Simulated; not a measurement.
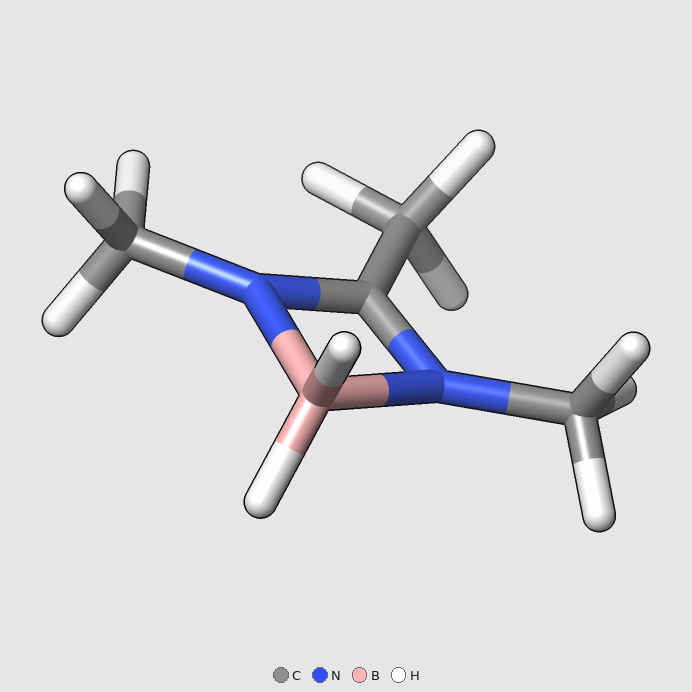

The picture shows the input geometry.

The calculation was set up as follows.

```yaml
crystal:
  periodic: [false, false, false]
  atoms:
    - {symbol: C, position_ang: [1.434299, 0.603296, 0.974808]}
    - {symbol: C, position_ang: [0.270082, 0.135261, 0.183240]}
    - {symbol: N, position_ang: [0.264071, -0.480562, -0.986584]}
    - {symbol: C, position_ang: [1.332489, -1.160952, -1.642221]}
    - {symbol: B, position_ang: [-1.315539, -0.557291, -0.896983]}
    - {symbol: N, position_ang: [-1.019142, 0.195954, 0.464965]}
    - {symbol: C, position_ang: [-1.716692, 1.015285, 1.400270]}
    - {symbol: H, position_ang: [1.944969, -0.246926, 1.434888]}
    - {symbol: H, position_ang: [1.122432, 1.282984, 1.766659]}
    - {symbol: H, position_ang: [2.151134, 1.117918, 0.332662]}
    - {symbol: H, position_ang: [1.367200, -2.225261, -1.377802]}
    - {symbol: H, position_ang: [1.207673, -1.091801, -2.724810]}
    - {symbol: H, position_ang: [2.298473, -0.716017, -1.386457]}
    - {symbol: H, position_ang: [-1.897505, 0.118051, -1.714394]}
    - {symbol: H, position_ang: [-1.739690, -1.681223, -0.754507]}
    - {symbol: H, position_ang: [-2.140157, 1.906292, 0.921710]}
    - {symbol: H, position_ang: [-1.060441, 1.342516, 2.210867]}
    - {symbol: H, position_ang: [-2.541254, 0.453675, 1.845486]}
basis:
  gaussian: {orbitals: def2-SVP}
hamiltonian: {xc: {name: PBE}, dispersion: d4}
md: {timestep: 2 fs, n_steps: 30, ensemble: nvt_langevin, temperature: 300, initial_velocities: maxwell_boltzmann, friction: 0.01, seed: 879}
```

Command:

```sh
dft run in.yaml --threads 4 --pin off --events-out ev --progress --plain --max-ram 11315MiB
```

Output (its end):

```
mean field -7967.35425772 eV, -292.7948685045 hartree, gradient 2.6e-5 eV, S^2 0.000000; 1 other end points of the search recorded, 0 dependent functions left out
the calculation of the forces begins
reference -7967.35430087 eV, -292.7948700903 hartree; 27, 27 occupied and 126, 126 virtual orbitals, 1768 factors
md step    30: t =    60.00 fs  T =   175.1 K  F+E_penalty+E_count = -7967.75240494 eV  E_kin = 0.407353 eV  (31 SCF iters, 5 dispersion substeps)
Total energy: -7967.75244809 eV, -292.8095017306 hartree
Atom 0 at     1.296520     0.785745     0.994488 Å, force     0.817441     1.612581     1.209286 eV/Å
Atom 1 at     0.225216     0.147258     0.228697 Å, force     2.054786    -0.383574    -0.655395 eV/Å
Atom 2 at     0.338584    -0.676430    -0.815587 Å, force    -0.865260    -0.654037    -0.308285 eV/Å
Atom 3 at     1.490496    -1.181578    -1.469469 Å, force     0.272207     0.246982    -0.532819 eV/Å
Atom 4 at    -1.294427    -0.826353    -0.805373 Å, force     0.408593     0.374717    -0.128353 eV/Å
Atom 5 at    -1.047910     0.241617     0.389897 Å, force    -2.816816    -0.180269     0.052736 eV/Å
Atom 6 at    -1.727762     1.105139     1.261801 Å, force    -1.682568     2.147532    -0.381637 eV/Å
Atom 7 at     2.068172     0.079567     1.314810 Å, force     0.295695    -0.487750     0.036385 eV/Å
Atom 8 at     1.007676     1.365079     1.936051 Å, force    -0.212855    -0.711939    -0.913334 eV/Å
Atom 9 at     1.831099     1.542102     0.381452 Å, force     0.005850    -0.046928    -0.169869 eV/Å
Atom 10 at     1.346289    -2.172191    -1.911918 Å, force    -0.426774    -0.587670     0.087795 eV/Å
Atom 11 at     1.819729    -0.584599    -2.365210 Å, force     0.001940     0.209467     0.409039 eV/Å
Atom 12 at     2.320736    -1.282598    -0.761012 Å, force     0.576625     0.066525     0.150086 eV/Å
Atom 13 at    -1.852383    -0.380176    -1.831832 Å, force     0.175509    -0.097785     0.428244 eV/Å
Atom 14 at    -1.727486    -1.920064    -0.387272 Å, force     0.252120     0.342218    -0.147211 eV/Å
Atom 15 at    -1.798556     2.224497     0.925096 Å, force     0.518023    -1.194474     0.142756 eV/Å
Atom 16 at    -1.339924     1.130271     2.274449 Å, force     0.471659    -0.087540     0.819387 eV/Å
Atom 17 at    -2.814979     0.894875     1.356961 Å, force     0.153826    -0.568056    -0.098811 eV/Å
Dipole moment:     0.596680     0.372129     0.413033 e Å
```

The run converged.

Timing: the calculation behind this (18 atoms in its input) took 59 s of wall time on 4 threads of Arm Neoverse V2. The host was shared, and the program was a development build.
